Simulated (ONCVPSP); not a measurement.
**Run report: Sn, pseudopotential generation**

System: tin (Sn, Z = 50), core [Kr] 4d10, reference valence 5s2 5p1 (an ion of charge +1), valence charge 4.
Method: ONCV potential, PBEsol, scalar-relativistic, made with ONCVPSP 4.0.1.

Input:
```
# ATOM AND REFERENCE CONFIGURATION
# atsym  z   nc   nv     iexc    psfile
  Sn 50.00    9    2  -116133      upf
#
#   n    l    f
    1    0    2.00
    2    0    2.00
    2    1    6.00
    3    0    2.00
    3    1    6.00
    3    2   10.00
    4    0    2.00
    4    1    6.00
    4    2   10.00
    5    0    2.00
    5    1    1.00
#
# PSEUDOPOTENTIAL AND OPTIMIZATION
# lmax
    2
#
#   l,   rc,      ep,       ncon, nbas, qcut
    0    1.70    0.00    3    8    4.10
    1    2.50    0.00    3    6    3.10
    2    2.05    0.03    4    7    4.30
#
# LOCAL POTENTIAL
# lloc, lpopt,  rc(5),   dvloc0
    4    5    1.55    0.00
#
# VANDERBILT-KLEINMAN-BYLANDER PROJECTORs
# l, nproj, debl
    0    2    0.90
    1    1    2.50
    2    2    1.40
#
# MODEL CORE CHARGE
# icmod, fcfact, rcfact
    3    4.00    1.00
#
# LOG DERIVATIVE ANALYSIS
# epsh1, epsh2, depsh
   -2.00    5.00    0.02
#
# OUTPUT GRID
# rlmax, drl
    6.00    0.01
#
# TEST CONFIGURATIONS
# ncnf
    4
# nvcnf
#   n    l    f
    2
    5    0    2.00
    5    1    2.00
#
    2
    5    0    2.00
    5    1    0.00
#
    2
    5    0    1.00
    5    1    0.00
#
    2
    5    0    1.00
    5    1    2.00
#
```

Hardware: 1 CPU thread, shared host.

Command:
```bash
oncvpsp.x < Sn.dat > Sn.out
```

Log (extracts):
```
ONCVPSP  (Optimized Norm-Conservinng Vanderbilt PSeudopotential)
scalar-relativistic version 4.0.1

#   n    l    f        energy (Ha)
    1    0    2.00    -1.0659904E+03
    2    0    2.00    -1.6118607E+02
    2    1    6.00    -1.4475178E+02
    3    0    2.00    -3.1333378E+01
    3    1    6.00    -2.5963786E+01
    3    2   10.00    -1.7691743E+01
    4    0    2.00    -5.2095860E+00
    4    1    6.00    -3.5859849E+00
    4    2   10.00    -1.2415349E+00
    5    0    2.00    -6.5725532E-01
    5    1    1.00    -3.7793877E-01

Reference configufation results
  iterations    26
  all-electron total energy (Ha)   -6.17419923D+03

Begin loop to  construct optimized pseudo wave functions
and semi-local pseudopoentials for all angular momenta

   Wellstate for l =  0  n =  6
     eigenvalue =   0.2427
     asymptotic potential =   0.7427
     half-point radius =  4.2497

Calculating optimized projector #   1

 for l=   0

    Fraction of norm inside rc  0.220664
    Optimizing pswf for qcut=   4.10 a_B^-1,  ecut=   8.39 Ha
    Residual kinetic energy error=  1.40D-04 Ha
 ERROR pspot:  first pseudo wave function has node,          program will stop
 ERROR pspot: try changing psp parameters for this l
```

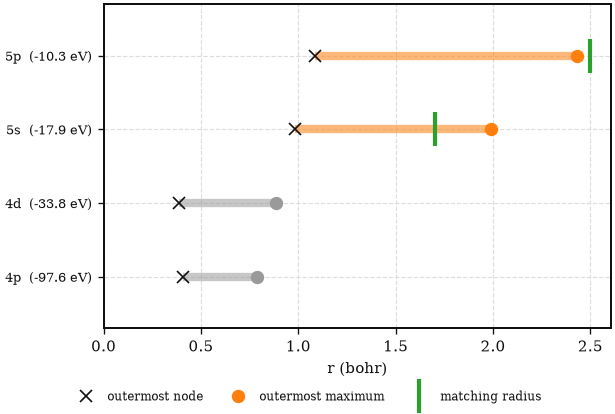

*Outer shells of the all-electron reference atom: each bar runs from the outermost node (or the nucleus) to the outermost maximum of u(r); the tick is the radius chosen for the pseudo-wave. Shells without a tick have no pseudo-wave of their own. Levels, nodes and maxima are from ld1.x, scalar-relativistic.*

- Radii against the shells: 5s: 1.70 bohr, between node and maximum; 5p: 2.50 bohr, outside the maximum.

Outcome:

| quantity | value |
| --- | --- |
| outcome | ended with an error |

Diagnosis:

The generator stopped with the message “ERROR pspot: first pseudo wave function has node, program will stop”. In words: the optimised pseudo-wave of the first projector has a node, so the radial equation cannot be inverted for a potential. It was at work on the s channel when it stopped.

Cost: the ONCVPSP run behind this lasted 0.3 s of wall time on one thread (processor not recorded).
